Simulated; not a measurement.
**The Bi2Se3 quintuple layer bilayer (AB) between two gates**

Aim: screening and gap of the neutral Bi2Se3 quintuple layer bilayer (AB) between oppositely charged gates.

Method: plane-wave DFT, PBE-D3(BJ), built-in PAW.

**1. Set-up**

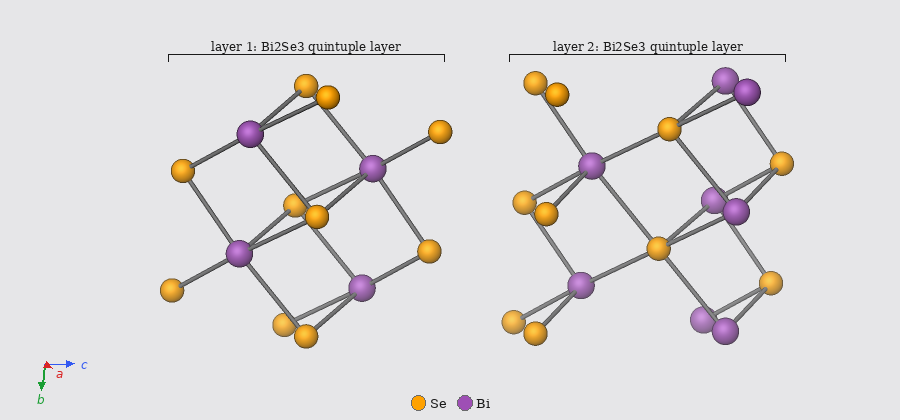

The starting structure, seen from the side, with the c axis across the page (selenium orange, bismuth purple). 1×2×1 cells are drawn. Bonds to atoms that aren't drawn are left out. Some periodic images of atoms are drawn too.

The cell holds 10 atoms: 6 Se and 4 Bi. Cell: a = 4.190 Å, b = 4.190 Å, c = 35.500 Å, α = 90.0°, β = 90.0°, γ = 120.0°. Regions: layer 1: Bi2Se3 quintuple layer, 5 atoms (3 Se and 2 Bi); layer 2: Bi2Se3 quintuple layer, 5 atoms (3 Se and 2 Bi). Vacuum lies along c.

**2. Relaxing the slab**

The starting cell is a guess, so the in-plane lattice and the atoms are relaxed first, with the slab cut off from its images along the normal. The program lengthens the vector along the normal by itself, so c and the volume that it reports differ from the typed ones.

File input.yaml:

```yaml
crystal:
  lattice:
    - [4.19, 0.0, 0.0]
    - [-2.095, 3.6286464419, 0.0]
    - [0.0, 0.0, 35.5]
  atoms:
    - { symbol: Se, position: [0.3333333333, 0.6666666667, 0.2535211268] }
    - { symbol: Bi, position: [0.6666666667, 0.3333333333, 0.3] }
    - { symbol: Se, position: [0.0, 0.0, 0.3549295775] }
    - { symbol: Bi, position: [0.3333333333, 0.6666666667, 0.4098591549] }
    - { symbol: Se, position: [0.6666666667, 0.3333333333, 0.4563380282] }
    - { symbol: Se, position: [0.0, 0.0, 0.5436619718] }
    - { symbol: Bi, position: [0.3333333333, 0.6666666667, 0.5901408451] }
    - { symbol: Se, position: [0.6666666667, 0.3333333333, 0.6450704225] }
    - { symbol: Bi, position: [0.0, 0.0, 0.7] }
    - { symbol: Se, position: [0.3333333333, 0.6666666667, 0.7464788732] }
  periodic: [true, true, false]
kpoints:
  mp_grid: { grid: [12, 12, 1] }
hamiltonian:
  xc: pbe
  dispersion: d3bj
scf:
  occupations: { method: fermi_dirac, width: 0.05 }
  convergence: { dr2_threshold: 1.0e-09 }
relax:
  f_tol: 0.004
  max_steps: 90
  cell: {}
output:
  write_potential: true
  write_density: true
  volumetric_format: npy
```

Started as:

```
> dft run input.yaml --threads 8 --pin off --max-ram 12288MiB --backend cpu --events-out ev --progress --plain --runs-dir out
```

Numbers of over 12 decimals in the logs are rounded to 6 here.

What it wrote:

```text
Warning: crystal.periodic: the lattice vector that does not repeat stood 0.000° off the slab's normal, 35.500 Å along it as the deck builds it. The run solves the slab on a vector along the normal, 58.800 Å long, with every atom where it was (on the deck's vector they left 18.00 Å outside them, and the widest stretch free of ions among them is 3.10 Å). A fractional position that the run reports is one of the run's ce [...]
Warning: relax.cell: scf.convergence.dr2_threshold = 1e-9 eV is looser than the 1.32231404986e-10 eV advised for a relaxation that steers and ends on the stress (1e-10 eV for each atom of the cell: 10, times the square of relax.cell.stress_2d_tol = 0.05 N/m over 27.5 Å (the atoms' height at the walk's start and 5 Å past either face), 1.818e-2 GPa, over a crystal's default 0.05). What an SCF threshold leaves in a stress goes as its square root, and in the free energy as the threshold itself, and one threshold admits the most on a small cell: [figures from the program's tests cut] Set scf.convergence.dr2_threshold to 1.32231404986e-10 eV or tighter. [rest of the remark cut]
crystal.periodic: the lattice vector that does not repeat stood 0.000° off the slab's normal, 35.500 Å along it as the deck builds it. The run solves the slab on a vector along the normal, 58.800 Å long, with every atom where it was (on the deck's vector they left 18.00 Å outside them, and the widest stretch free of ions among them is 3.10 Å). A fractional position that the run reports is one of the run's cell, which [...]
Engine: dft, aarch64-unknown-linux-gnu
Pseudopotentials: kind: paw
Pseudopotential: Se, paw, valence charge 16, recommended cutoff 420 eV (normal), Se.paw
Pseudopotential: Bi, paw, valence charge 15, recommended cutoff 420 eV (normal), Bi.paw
Functional definition: PBE
  parameter kappa = 0.804
  parameter beta = 0.066725
  exchange = pbe_x(kappa = kappa, mu = beta*pi^2/3)
  correlation = pbe_c(beta = beta)
Crystal: 10 atoms, lattice volume = 893.997 Å³
Basis set: ecut = 420 eV, 17183 PW (Γ), exchange–correlation on 60×60×800 points (8 copies of the dense FFT grid, shifted against one another)
Bands: 94, of which v1, the nominal top of the filled ones, is band 78 counted from 1 (77 counted from 0)
Symmetry: 12 space group operations
Space group: P-3m1 (ITA 164), of the structure as read, at distance tolerance 9.6e-5 Å
k-points: 19 of 144
Non-local potential: Se, projectors of the file, l = 0: 2, l = 1: 2, l = 2: 3, l = 3: 1
Non-local potential: Bi, projectors of the file, l = 0: 2, l = 1: 2, l = 2: 2, l = 3: 2
PAW form: soft (Blöchl's): semilocal exchange-correlation on the pseudo side does not see the compensation charge
PAW one-centre angular grid: Se, 590 points (default); XC on 64 Gauss nodes
PAW one-centre angular grid: Bi, 590 points (default); XC on 64 Gauss nodes
Initial density: superposition of atomic densities (neutral atoms: chi_scale 0, normalization atom), corrected by the library's trained network
Initial wavefunctions: pseudopotential atomic-orbital guess
Functional: x = pbe(κ = 0.804, μ = 0.219515), c = pbe(β = 0.066725)
SCF iter   1: F=—  HF=-82407.805214 eV  |F-HF|=—  |Δ(HF+E_count)|=         —  Δρ=7.26e-4  dr2=1.55e-2  ethr=1.77e-3  ⟨swp⟩=13.7  Hψ=9801  notcnv=0  defer=36
preconditioner: auto → Resta (q_TF=auto, 2.039 Å⁻¹)  ε∞=2.1  [insulator: Δε(μ)=0.805 eV  Ē_g=9.006 eV  σ=0.050 eV  W_gap=1.00  n_scr=164 (ndim 8)  ℏωp=9.3 eV  f_vac=0.651  D(μ)=0.00/eV (n_scr^D=0)  ε∞_Penn≈2.1  vacuum switching on, ρ_ref=5.9e-3 e/Å³]
SCF iter   2: F=—  HF=-82407.811727 eV  |F-HF|=—  |Δ(HF+E_count)|=   6.51e-3  Δρ=8.29e-4  dr2=1.25e-1  ethr=9.92e-6  ⟨swp⟩=4.3  Hψ=4169  notcnv=0  defer=173
SCF iter   3: F=—  HF=-82407.806473 eV  |F-HF|=—  |Δ(HF+E_count)|=   5.25e-3  Δρ=3.88e-4  dr2=2.30e-2  ethr=9.92e-6  ⟨swp⟩=2.4  Hψ=2079  notcnv=0  defer=173
SCF iter   4: F=—  HF=-82407.805798 eV  |F-HF|=—  |Δ(HF+E_count)|=   6.75e-4  Δρ=1.96e-4  dr2=2.01e-3  ethr=9.92e-6  ⟨swp⟩=2.0  Hψ=1788  notcnv=0  defer=173
SCF iter   5: F=—  HF=-82407.805788 eV  |F-HF|=—  |Δ(HF+E_count)|=   1.01e-5  Δρ=9.97e-5  dr2=7.77e-5  ethr=1.29e-6  ⟨swp⟩=2.9  Hψ=2077  notcnv=0  defer=173
SCF iter   6: F=—  HF=-82407.805867 eV  |F-HF|=—  |Δ(HF+E_count)|=   7.93e-5  Δρ=3.04e-5  dr2=7.06e-6  ethr=4.98e-8  ⟨swp⟩=3.1  Hψ=2618  notcnv=0  defer=173
SCF iter   7: F=—  HF=-82407.805249 eV  |F-HF|=—  |Δ(HF+E_count)|=   6.18e-4  Δρ=1.07e-5  dr2=1.07e-6  ethr=4.53e-9  ⟨swp⟩=2.9  Hψ=2975  notcnv=0  defer=132
SCF iter   8: F=—  HF=-82407.805251 eV  |F-HF|=—  |Δ(HF+E_count)|=   2.42e-6  Δρ=4.07e-6  dr2=3.49e-7  ethr=6.86e-10  ⟨swp⟩=3.0  Hψ=2954  notcnv=0  defer=132
SCF iter   9: F=—  HF=-82407.805252 eV  |F-HF|=—  |Δ(HF+E_count)|=   3.41e-7  Δρ=1.48e-6  dr2=2.35e-8  ethr=2.24e-10  ⟨swp⟩=2.9  Hψ=2219  notcnv=0  defer=132
SCF iter  10: F=—  HF=-82407.805252 eV  |F-HF|=—  |Δ(HF+E_count)|=   7.14e-8  Δρ=5.78e-7  dr2=4.73e-9  ethr=1.51e-11  ⟨swp⟩=3.2  Hψ=3283  notcnv=0  defer=132
SCF iter  11: F=-82407.805252 eV  HF=-82407.805252 eV  |F-HF|=9.34e-9  |Δ(HF+E_count)|=   1.26e-8  Δρ=2.14e-7  dr2=7.38e-10  ethr=1.00e-12  ⟨swp⟩=11.8  Hψ=13281  notcnv=0
SCF 1 converged in 11 iterations: F = -82407.805252 eV  dr2 = 7.38e-10
  greatest PAW one-centre occupation: 1.000 electrons in one spin orbital (limit 2), on the Se atom at site 5 (counted from 0), in its partial waves of l = 2
relax step   1: F+E_penalty+E_count = -82407.80525179 eV  Δ(F+E_penalty+E_count) = +0.000e0 eV  max|allowed force component| = 6.590e-1 eV/Å  Δτ_max = 0.0000 Å  P = -6.035 N/m  Ω = 893.997 Å³  fix = [c, alpha, beta]  reactions: c +0.000 N/m  (11 SCF iters, accepted)
Crystal: 10 atoms, lattice volume = 865.599 Å³
Basis set: ecut = 420 eV, 16733 PW (Γ), exchange–correlation on 60×60×800 points (8 copies of the dense FFT grid, shifted against one another)
Initial density: handed on by an earlier stage of this run
Initial wavefunctions: those handed on with the density
iter 1 solved again at ethr=1.22e-4 eV; its pass at ethr=3.10e-3 eV (dr2=1.90e-1 eV) is discarded
SCF iter   1: F=—  HF=-82407.945389 eV  |F-HF|=—  |Δ(HF+E_count)|=         —  Δρ=2.52e-3  dr2=1.91e-1  ethr=1.22e-4  ⟨swp⟩=4.9  Hψ=9083  notcnv=0
preconditioner: auto → Resta (q_TF=auto, 2.050 Å⁻¹)  ε∞=2.0  [insulator: Δε(μ)=0.746 eV  Ē_g=9.367 eV  σ=0.050 eV  W_gap=1.00  n_scr=152 (ndim 8)  ℏωp=9.4 eV  f_vac=0.656  D(μ)=0.00/eV (n_scr^D=0)  ε∞_Penn≈2.0  vacuum switching on, ρ_ref=6.4e-3 e/Å³]
SCF iter   2: F=—  HF=-82407.944837 eV  |F-HF|=—  |Δ(HF+E_count)|=   5.51e-4  Δρ=2.22e-3  dr2=2.24e-1  ethr=1.22e-4  ⟨swp⟩=5.0  Hψ=3741  notcnv=0  defer=14
[...]
SCF iter  10: F=—  HF=-82408.031488 eV  |F-HF|=—  |Δ(HF+E_count)|=   3.07e-7  Δρ=1.68e-6  dr2=3.43e-8  ethr=4.78e-10  ⟨swp⟩=3.0  Hψ=3236  notcnv=0  defer=88
SCF iter  11: F=—  HF=-82408.031488 eV  |F-HF|=—  |Δ(HF+E_count)|=   1.26e-8  Δρ=3.66e-7  dr2=2.01e-9  ethr=2.20e-11  ⟨swp⟩=3.1  Hψ=3651  notcnv=0  defer=88
SCF iter  12: F=—  HF=-82408.031488 eV  |F-HF|=—  |Δ(HF+E_count)|=   2.90e-9  Δρ=2.55e-7  dr2=5.98e-9  ethr=1.00e-12  ⟨swp⟩=12.0  Hψ=13245  notcnv=0
SCF iter  13: F=—  HF=-82408.031488 eV  |F-HF|=—  |Δ(HF+E_count)|=  6.40e-10  Δρ=1.59e-7  dr2=2.73e-9  ethr=1.29e-12  ⟨swp⟩=2.1  Hψ=2039  notcnv=0  defer=95
SCF iter  14: F=-82408.031488 eV  HF=-82408.031488 eV  |F-HF|=5.82e-10  |Δ(HF+E_count)|=  2.33e-10  Δρ=5.44e-8  dr2=1.64e-10  ethr=1.00e-12  ⟨swp⟩=8.3  Hψ=10417  notcnv=0
SCF 3 converged in 14 iterations: F = -82408.031488 eV  dr2 = 1.64e-10
relax step   3: F+E_penalty+E_count = -82408.03148762 eV  Δ(F+E_penalty+E_count) = -1.137e-1 eV  max|allowed force component| = 4.265e-2 eV/Å  Δτ_max = 0.1902 Å  P = -0.231 N/m  Ω = 863.480 Å³  energy of the carried Pulay correction = +1.330e-3 eV  fix = [c, alpha, beta]  reactions: c -0.000 N/m  (14 SCF iters, accepted)
[...]
relax step   4: F+E_penalty+E_count = -82408.05676522 eV  Δ(F+E_penalty+E_count) = -2.528e-2 eV  max|allowed force component| = 7.463e-2 eV/Å  Δτ_max = 0.1934 Å  P = +0.294 N/m  Ω = 862.111 Å³  energy of the carried Pulay correction = +1.391e-3 eV  fix = [c, alpha, beta]  reactions: c +0.000 N/m  (12 SCF iters, accepted)
[...]
relax step   5: F+E_penalty+E_count = -82408.06193184 eV  Δ(F+E_penalty+E_count) = -5.167e-3 eV  max|allowed force component| = 2.142e-2 eV/Å  Δτ_max = 0.0615 Å  P = +0.018 N/m  Ω = 869.615 Å³  energy of the carried Pulay correction = +1.059e-3 eV  fix = [c, alpha, beta]  reactions: c +0.000 N/m  (12 SCF iters, accepted)
[...]
relax step   6: F+E_penalty+E_count = -82408.06201435 eV  Δ(F+E_penalty+E_count) = -8.252e-5 eV  max|allowed force component| = 1.923e-3 eV/Å  Δτ_max = 0.0092 Å  P = +0.010 N/m  Ω = 869.937 Å³  energy of the carried Pulay correction = +1.045e-3 eV  fix = [c, alpha, beta]  reactions: c +0.000 N/m  (10 SCF iters, accepted)
Initial wavefunctions: pseudopotential atomic-orbital guess (no wavefunctions were taken with the density)
iter 1 solved again at ethr=2.29e-7 eV; its pass at ethr=3.10e-3 eV (dr2=3.58e-4 eV) is discarded
SCF iter   1: F=—  HF=-82408.061002 eV  |F-HF|=—  |Δ(HF+E_count)|=         —  Δρ=1.70e-5  dr2=4.63e-7  ethr=2.29e-7  ⟨swp⟩=7.2  Hψ=17929  notcnv=0  defer=1
SCF iter   2: F=—  HF=-82408.060905 eV  |F-HF|=—  |Δ(HF+E_count)|=   9.72e-5  Δρ=8.41e-6  dr2=1.15e-7  ethr=2.97e-10  ⟨swp⟩=4.3  Hψ=4843  notcnv=0
SCF iter   3: F=—  HF=-82408.060905 eV  |F-HF|=—  |Δ(HF+E_count)|=   1.45e-7  Δρ=2.36e-6  dr2=2.33e-7  ethr=7.35e-11  ⟨swp⟩=3.0  Hψ=2984  notcnv=0
SCF iter   4: F=—  HF=-82408.060905 eV  |F-HF|=—  |Δ(HF+E_count)|=   9.30e-9  Δρ=1.94e-6  dr2=3.51e-7  ethr=7.35e-11  ⟨swp⟩=2.6  Hψ=2281  notcnv=0
SCF iter   5: F=—  HF=-82408.060905 eV  |F-HF|=—  |Δ(HF+E_count)|=   1.26e-8  Δρ=8.64e-7  dr2=3.55e-8  ethr=7.35e-11  ⟨swp⟩=1.8  Hψ=2016  notcnv=0
SCF iter   6: F=—  HF=-82408.060905 eV  |F-HF|=—  |Δ(HF+E_count)|=  6.11e-10  Δρ=2.87e-7  dr2=1.93e-9  ethr=2.27e-11  ⟨swp⟩=1.9  Hψ=2239  notcnv=0
SCF iter   7: F=-82408.060905 eV  HF=-82408.060905 eV  |F-HF|=4.66e-10  |Δ(HF+E_count)|=  6.98e-10  Δρ=8.32e-8  dr2=3.85e-11  ethr=1.00e-12  ⟨swp⟩=16.5  Hψ=13576  notcnv=0
SCF 7 converged in 7 iterations: F = -82408.060905 eV  dr2 = 3.85e-11
relax step   7: F+E_penalty+E_count = -82408.06090497 eV  Δ(F+E_penalty+E_count) = +1.109e-3 eV  max|allowed force component| = 1.839e-3 eV/Å  Δτ_max = 0.0000 Å  P = +0.013 N/m  Ω = 869.937 Å³  fix = [c, alpha, beta]  reactions: c +0.000 N/m  stress off target by 1.30e-2 N/m on what of the cell is left free  SCF on the basis re-selected at this cell (its energy is not comparable with the rows above)  (7 SCF iters)
basis re-selected at this cell: Δ(F+E_penalty+E_count) = +1.109e-3 eV, ΔP = +0.003 N/m vs the last step (what re-selecting the basis moved, of the pressure what is left beyond the Pulay correction that the steps carried, after the strain that the cell walked since its last selection, with what the two solves' SCF thresholds leave and, on support functions, any second-order correction that the steps lacked; it is no m [...]
SCF converged after 7 iterations
Free energy (F): -82408.060905 eV
Harris-Foulkes:  -82408.060905 eV  (|F-HF|=4.66e-10)
Internal energy: -82408.060826 eV  (E = F + TS)
E sigma→0 (E₀):  -82408.060865 eV
Entropy (-TS):   -0.000079 eV (-0.008 meV/atom)
Fermi energy:    -5.318174 eV
--- Per-component energies (eV) ---
  E_band       = -4929.224307
  E_kinetic    = 1914.679071
  E_local      = -1277632.579814  (includes V_loc(G=0)·N_el)
  E_nonlocal   = -1326.637192
  E_hartree    = 636556.733407
  E_xc         = -1233.405439
  E_vxc        = -1168.881294  (∫ρ·V_xc dr)
  E_paw        = -54118.206163  (= ΣΔE_a)
  E_vpaw       = 170.735573  (= ΣTr[D̂ρ^β])
  E_aug_tail   = -0.005281  (compensation charges beyond the density's cutoff)
  E_ewald      = 613434.959535
  E_disp       = -3.598950  (pairwise vdW)
  E_smearing   = -0.000079  (= −TS)
  E_closure    = -0.000000  (closes the sum)
  Σ components = -82408.060905   (vs F -82408.060905, Δ=0.00e0)
--- Forces (eV/Å), atoms counted from 1 ---
  atom   1  Se     0.00000000     0.00000000     0.00038215
  atom   2  Bi    -0.00000000    -0.00000000    -0.00183884
  atom   3  Se     0.00000000     0.00000000     0.00057144
  atom   4  Bi     0.00000000     0.00000000    -0.00088344
  atom   5  Se    -0.00000000    -0.00000000    -0.00098055
  atom   6  Se     0.00000000     0.00000000     0.00098055
  atom   7  Bi     0.00000000    -0.00000000     0.00088344
  atom   8  Se    -0.00000000    -0.00000000    -0.00057144
  atom   9  Bi     0.00000000     0.00000000     0.00183884
  atom  10  Se    -0.00000000    -0.00000000    -0.00038215
  max |Σ_I F_I| component: 1.84e-17 eV/Å
--- 2D stress c σ (N/m, compression-positive) ---
        0.012984       0.000000       0.000000
       -0.000000       0.012984      -0.000000
        0.000000      -0.000000       0.000000
  P = ½ c Tr σ = 0.0130 N/m
--- Band table (eV; the first three rows and the last of 19) ---
  k-point 0: bands = [... 74 lower, -6.5786, -6.5227, -6.4468, -5.6060, -5.0777, -4.7780, -3.8893, -3.8893, ... 12 higher]
  k-point 1: bands = [... 74 lower, -6.5204, -6.1602, -6.0476, -5.6869, -4.6592, -4.4972, -4.0883, -3.8647, ... 12 higher]
  k-point 2: bands = [... 74 lower, -6.5044, -6.2336, -6.0437, -5.8076, -4.3908, -4.1268, -3.6234, -3.5494, ... 12 higher]
  k-point 18: bands = [... 74 lower, -6.6437, -6.3287, -6.3287, -6.1062, -3.6706, -3.6706, -3.0303, -2.7774, ... 12 higher]
  the weakly bound empty levels are not read free of the cell's end (no_gap_told)
--- Relaxed structure (6 steps of the walk, 6 accepted, 1 SCFs on fresh bases) ---
  F+E_penalty+E_count = -82408.06090497 eV   max|allowed force component| = 1.839e-3 eV/Å   (the final SCF, on the basis selected at the relaxed cell)
  cell:  # Å, volume = 869.9367 Å³
    - [4.133233, 0.0, 0]
    - [-2.066616, 3.579484, 0]
    - [0, 0, 58.7999999944]
  atoms:
    - { symbol: Se, position: [0.333333, 0.666667, 0.161208] }
    - { symbol: Bi, position: [0.666667, 0.333333, 0.187985] }
    - { symbol: Se, position: [-6.47630097708779e-18, -3.793262000808004e-17, 0.220862] }
    - { symbol: Bi, position: [0.333333, 0.666667, 0.253642] }
    - { symbol: Se, position: [0.666667, 0.333333, 0.280488] }
    - { symbol: Se, position: [-6.47630097708779e-18, -3.793262000808004e-17, 0.323254] }
    - { symbol: Bi, position: [0.333333, 0.666667, 0.350100] }
    - { symbol: Se, position: [0.666667, 0.333333, 0.382879] }
    - { symbol: Bi, position: [-6.47630097708779e-18, -3.793262000808004e-17, 0.415757] }
    - { symbol: Se, position: [0.333333, 0.666667, 0.442534] }
```

It took 2 min on 8 threads of Arm Neoverse V2, shared host; peak memory 4 GiB.

Relaxation path:

| step | energy less that of the first step (eV) | largest force component (eV/Å) | volume (Å³) |
| --- | --- | --- | --- |
| 1 | 0.0000 | 0.6590 | 894.00 |
| 2 | -0.1125 | 0.5645 | 865.60 |
| 3 | -0.2262 | 0.0426 | 863.48 |
| 4 | -0.2515 | 0.0746 | 862.11 |
| 5 | -0.2567 | 0.0214 | 869.62 |
| 6 | -0.2568 | 0.0019 | 869.94 |
| 7* | -0.2557 | 0.0018 | 869.94 |

Relaxation steps marked * repeat the geometry before them on a plane-wave basis chosen anew for their cell, so energy and pressure can jump there.

The run keeps the 12 symmetry operations that it works with, so distortions that break them were not tested.

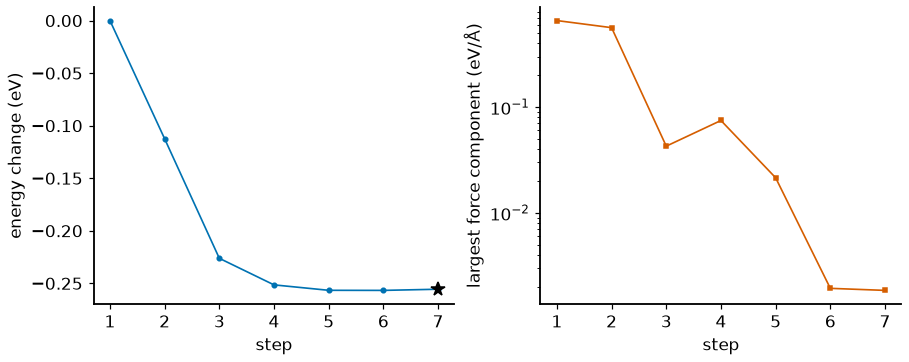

Energy and largest force along the relaxation. Stars mark steps on a basis chosen anew.

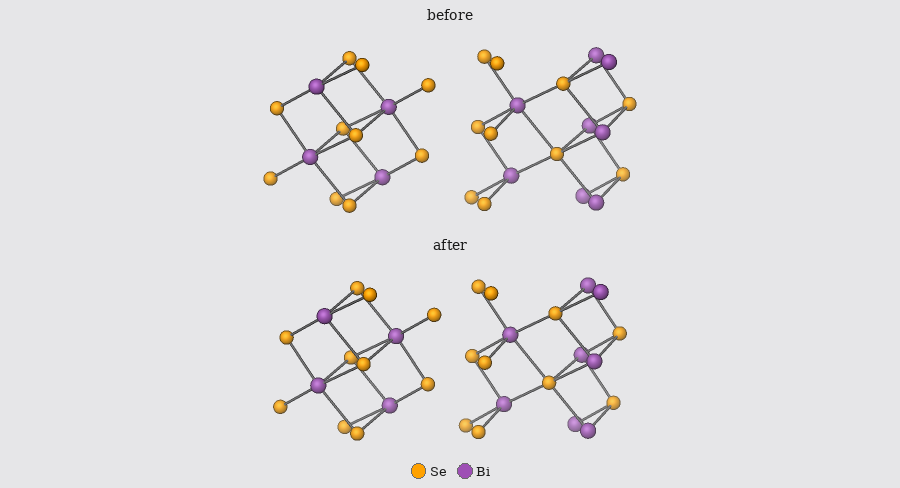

Before and after, at one scale. Bonds to atoms that aren't drawn are left out.

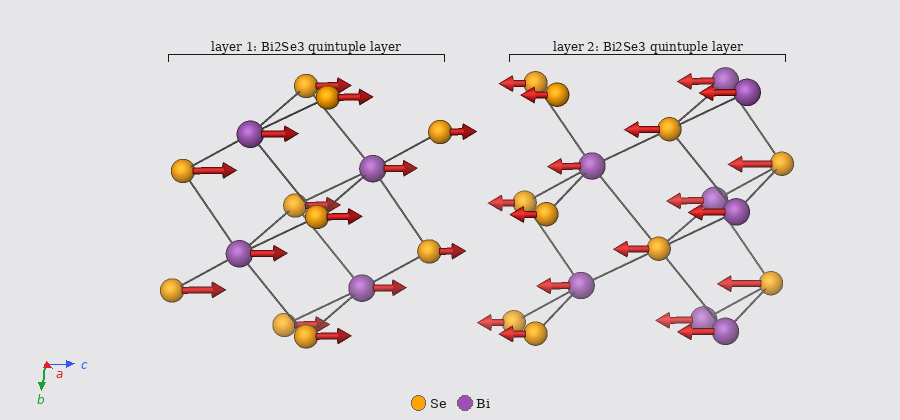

Displacements in the relaxation, exaggerated, measured against the changing cell; the longest in the cell stands for 0.48 Å. Bonds to atoms that aren't drawn are left out. 1×2×1 cells are drawn. Some periodic images of atoms are drawn too.

| cell as run | before | after | change |
| --- | --- | --- | --- |
| a (Å) | 4.190 | 4.133 | -1.4 % |
| b (Å) | 4.190 | 4.133 | -1.4 % |

The atoms that moved most (Å, along periodic axes as changes of fractional coordinates times the final cell, across vacuum about the mean position):

| atom | dx | dy | dz | length |
| --- | --- | --- | --- | --- |
| Se10 | 0.000 | 0.000 | -0.479 | 0.479 |
| Se1 | 0.000 | 0.000 | 0.479 | 0.479 |
| Bi2 | 0.000 | 0.000 | 0.403 | 0.403 |
| Bi9 | 0.000 | 0.000 | -0.403 | 0.403 |
| Se3 | 0.000 | 0.000 | 0.387 | 0.387 |
| Se8 | 0.000 | 0.000 | -0.387 | 0.387 |
| Bi4 | 0.000 | 0.000 | 0.364 | 0.364 |
| Bi7 | 0.000 | 0.000 | -0.364 | 0.364 |

The lattice constant a goes from 4.190 to 4.133 Å.

(Continued in part 2 of 3.)

[Logs are printed without paths, hosts, clocks, repeated set-up lines and the standing remarks that a program may print on its own settings, such as how far it seeks lower states.]

[Hosts, paths, dates, database ids (printed as entryN), source tags and the programs' standing remarks are cut or masked in the printed files.]

[Maps of the electrostatic potential energy from the program leave out the sawtooth potential of an applied field or a dipole correction, so their vacuum need not be flat; planar profiles and work functions include it.]
